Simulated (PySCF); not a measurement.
# C5H5N3O: excited-state calculation

System: C5H5N3O.
Method: TDDFT PBE0/def2-SVPD, vertical, gas phase, core orbitals frozen in the response (PySCF 2.14.0).

The geometry comes from this level: GFN2-xTB.

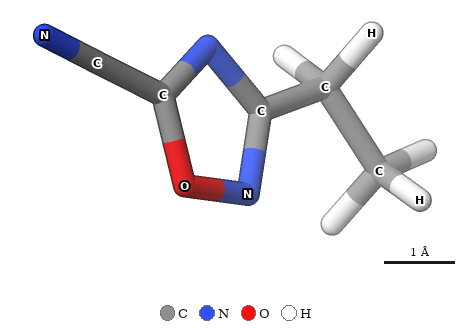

Fig. 1: The structure as given in the input (stick view, seen at a tilt).

Input file
```
{"job": {"kind": "uv", "xc": "PBE0", "basis": "def2-SVPD", "nstates": 6, "ntriplets": 2}, "charge": 0, "multiplicity": 1}
C     -2.336997    -0.228204     0.088346
C     -1.206535     0.704550     0.499861
C      0.122476     0.071953     0.353433
N      0.325563    -1.160470    -0.031367
O      1.663397    -1.333512    -0.033862
C      2.196116    -0.164844     0.359861
C      3.595056    -0.004149     0.465295
N      4.727167     0.132601     0.552173
N      1.288110     0.732740     0.610367
H     -3.295283     0.268758     0.213756
H     -2.324873    -1.129417     0.694689
H     -2.225524    -0.521370    -0.951847
H     -1.211690     1.615100    -0.105203
H     -1.317660     1.015792     1.542357
```

The first line tells a small driver script what to run in PySCF; the rest is the geometry in Å.

Hardware: 1 CPU thread, shared host.

Launch command:
```bash
OMP_NUM_THREADS=1 python <driver script> task.json out
```

The program's output
```
coarse grid: 12808 points
cycle   1  E = -432.0089894195  dE =  1.706e+00  |g| = 6.416e-01  |ddm| = 6.583e+00
cycle   2  E = -431.7791699617  dE =  2.298e-01  |g| = 1.218e+00  |ddm| = 2.536e+00
cycle   3  E = -432.0932073069  dE = -3.140e-01  |g| = 2.277e-01  |ddm| = 1.593e+00
cycle   4  E = -432.1032300268  dE = -1.002e-02  |g| = 7.157e-02  |ddm| = 3.867e-01
cycle   5  E = -432.1042110835  dE = -9.811e-04  |g| = 2.253e-02  |ddm| = 1.187e-01
cycle   6  E = -432.1043151594  dE = -1.041e-04  |g| = 4.822e-03  |ddm| = 4.456e-02
cycle   7  E = -432.1043204633  dE = -5.304e-06  |g| = 1.946e-03  |ddm| = 1.028e-02
final grid: 127088 points
cycle   8  E = -432.1632873844  dE = -2.578e-05  |g| = 1.053e-02  |ddm| = 1.036e-01
cycle   9  E = -432.1632324931  dE =  5.489e-05  |g| = 1.953e-02  |ddm| = 3.830e-02
cycle  10  E = -432.1633091916  dE = -7.670e-05  |g| = 2.732e-03  |ddm| = 2.598e-02
cycle  11  E = -432.1633108864  dE = -1.695e-06  |g| = 4.993e-04  |ddm| = 4.452e-03
cycle  12  E = -432.1633109305  dE = -4.412e-08  |g| = 1.955e-04  |ddm| = 9.677e-04
cycle  13  E = -432.1633109366  dE = -6.090e-09  |g| = 9.778e-05  |ddm| = 2.856e-04
cycle  14  E = -432.1633109386  dE = -1.960e-09  |g| = 3.427e-05  |ddm| = 1.626e-04
cycle  15  E = -432.1633109388  dE = -2.602e-10  |g| = 5.436e-06  |ddm| = 6.345e-05
```

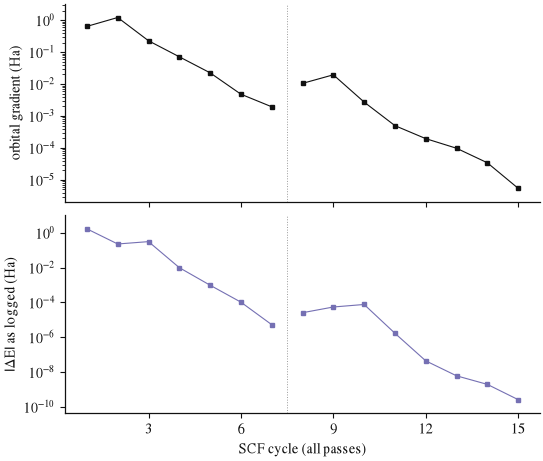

Fig. 2: Convergence of the self-consistent field: orbital gradient and size of the energy change against the SCF cycle. The dotted line marks the change from a coarse to the final integration grid. The first 7 cycles use a coarse grid, the final grid takes over at cycle 8, and the field converges after 15 cycles in all.

```
converged SCF energy = -432.1633109388

Static polarisability (au): isotropic 79.155, principal 51.447 67.430 118.587

Singlet excitations
state   eV       nm        f      main configurations
  1   5.1486    240.8   0.00357   H-1->L 0.98
  2   5.7855    214.3   0.20681   H->L 0.92
  3   6.1828    200.5   0.00023   H-3->L 0.93
  4   6.5841    188.3   0.10549   H-2->L 0.87
  5   6.6688    185.9   0.00093   H-4->L 0.39, H-6->L 0.34, H-7->L 0.10
  6   6.9313    178.9   0.00001   H->L+1 0.81

Triplet excitations (Tamm-Dancoff, eV): 3.8995 4.6213
```

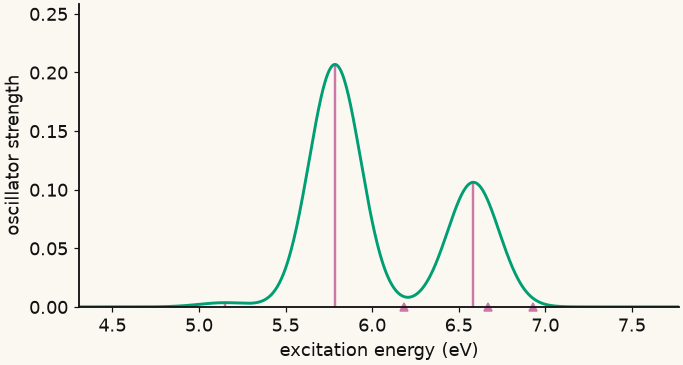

Fig. 3: Computed excitations as sticks (degenerate states added up, dark ones marked on the axis), with a Gaussian envelope of 0.35 eV full width at half maximum, scaled to the tallest. Of the 6 states the lowest lies at 5.15 eV (f = 0.004); the strongest line is at 5.79 eV, or 214 nm (f = 0.207).

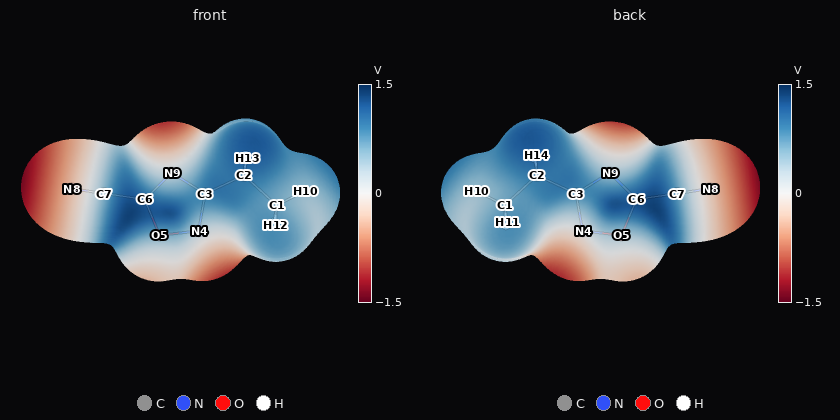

Fig. 4: The electrostatic potential painted on the density surface at 0.002 e/bohr³, seen face on and from behind; red is negative and blue positive. Its dipole moment is 3.57 D.

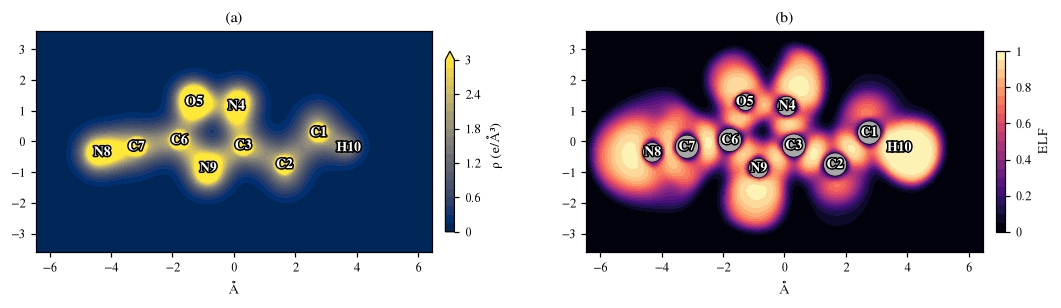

Fig. 5: (a) electron density; (b) ELF on the plane of atoms O5, C6 and C7. Grey discs, where drawn, cover atomic cores. Atoms in the plane: C, N, O and H. C–N (1.14 Å): ρ at the midpoint is about 3.6 e/Å³; the ELF peaks at about 0.90 between the atoms; a multiple bond by its length, whose ELF region spreads away from the axis. N–O (1.35 Å): ρ at the midpoint is about 2.5 e/Å³; the ELF peaks at about 0.85 between the atoms, which marks localised, shared-pair bonding.

Key numbers

| quantity | value |
| --- | --- |
| outcome | converged |
| total energy | −432.163311 hartree |
| HOMO | −8.96 eV |
| LUMO | −2.53 eV |
| dipole moment | 3.57 D |
| mean polarisability | 79.15 a.u. |
| lowest singlet excitation | 5.15 eV |
| wall time | 49 s |
| peak memory | 0.92 GiB |

Hardware: one thread of Arm Neoverse V1. The machine was shared with other jobs.
